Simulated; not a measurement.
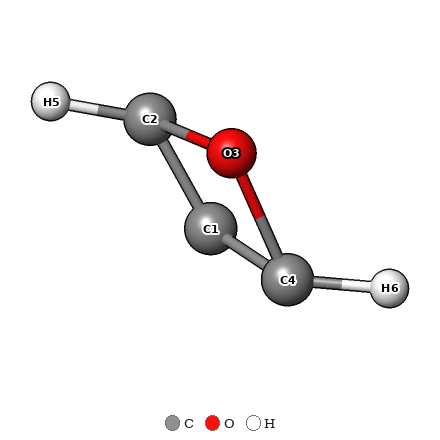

The system is C₃H₂O (SMILES C1=COC=1) with the probe HF; the picture shows it without the atoms that are moved over the map. The probe is moved over a plane parallel to the molecule's main plane, 3.49 Å above it. First axis: x of the probe's F atom. Second axis: y of the probe's F atom. Nothing is relaxed (molecule and probe rigid, the probe upright with F nearest the plane). The scan uses a 15 × 13 grid. Energies: kJ/mol, counted from molecule and probe far apart, each relaxed in its own basis (no counterpoise correction). These are results of RKS r2SCAN0-D4/def2-TZVP, not measurements.

Range: x of the probe's F atom from −3.29 to 3.29 Å; y of the probe's F atom from −2.82 to 2.82 Å.

Question: What landscape does the calculation give?

Answer: The lowest grid point is at x of the probe's F atom = 2.35 Å, y of the probe's F atom = 0.00 Å, −5.3 kJ/mol from molecule and probe far apart, each relaxed in its own basis (no counterpoise correction). No other kind of well shows on this grid. The highest grid point, x of the probe's F atom = −1.88 Å, y of the probe's F atom = −0.47 Å, lies 8.0 kJ/mol above the lowest. Fitted over the points near the minimum, the curvatures are about 0.015 and 0.022 eV/Å² along the soft and the stiff direction.

```
y of the probe's F atom ↓, x of the probe's F atom →  −3.29  −2.82  −2.35  −1.88  −1.41  −0.94  −0.47  0.00  0.47  0.94  1.41  1.88  2.35  2.82  3.29
                                                2.82    0.1    0.1    0.0   −0.2   −0.4   −0.7   −1.1  −1.5  −1.9  −2.1  −2.3  −2.4  −2.3  −2.1  −1.9
                                                2.35    0.4    0.4    0.3    0.2   −0.1   −0.5   −1.0  −1.6  −2.1  −2.5  −2.8  −3.0  −3.0  −2.8  −2.4
                                                1.88    0.7    0.8    0.8    0.7    0.4   −0.1   −0.8  −1.5  −2.3  −2.9  −3.4  −3.6  −3.7  −3.4  −3.0
                                                1.41    1.0    1.2    1.4    1.3    1.0    0.4   −0.4  −1.4  −2.4  −3.2  −3.8  −4.3  −4.4  −4.1  −3.6
                                                0.94    1.4    1.7    1.9    2.0    1.7    1.0    0.0  −1.2  −2.4  −3.4  −4.2  −4.7  −4.9  −4.7  −4.2
                                                0.47    1.6    2.1    2.4    2.5    2.1    1.4    0.3  −1.0  −2.3  −3.5  −4.4  −5.0  −5.3  −5.1  −4.5
                                                0.00    1.8    2.3    2.6    2.7    2.4    1.7    0.5  −0.8  −2.2  −3.4  −4.3  −5.0  −5.3  −5.2  −4.6
                                               −0.47    1.8    2.3    2.6    2.7    2.5    1.7    0.7  −0.6  −1.9  −3.1  −4.1  −4.7  −5.0  −4.9  −4.4
                                               −0.94    1.7    2.1    2.4    2.5    2.3    1.7    0.8  −0.3  −1.5  −2.7  −3.6  −4.2  −4.4  −4.3  −3.9
                                               −1.41    1.5    1.9    2.2    2.3    2.1    1.6    0.9   0.0  −1.0  −2.0  −2.8  −3.4  −3.6  −3.5  −3.2
                                               −1.88    1.3    1.6    1.8    1.9    1.9    1.5    1.0   0.3  −0.5  −1.3  −1.9  −2.4  −2.7  −2.6  −2.4
                                               −2.35    1.1    1.3    1.5    1.6    1.6    1.4    1.1   0.6   0.0  −0.6  −1.2  −1.6  −1.8  −1.8  −1.7
                                               −2.82    0.9    1.1    1.3    1.4    1.4    1.3    1.0   0.7   0.3  −0.1  −0.6  −0.9  −1.1  −1.2  −1.1
```

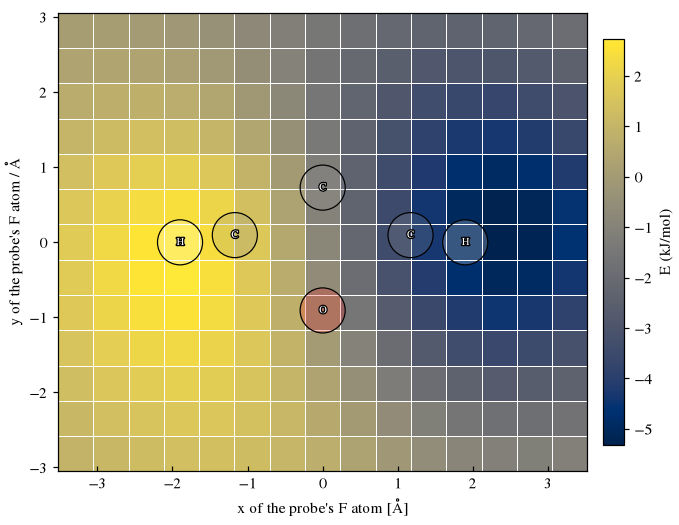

In the figure: one coloured cell a grid point, labelled circles for the molecule's atoms, projected on the plane.

Each point was launched as `dft run input.yaml --threads 1 --pin off --max-ram 2560MiB --backend cpu --events-out ev --progress --plain --runs-dir out`. Time for the 195 points that were run: 49 min on 1 thread of Arm Neoverse N1, with other jobs on the host.
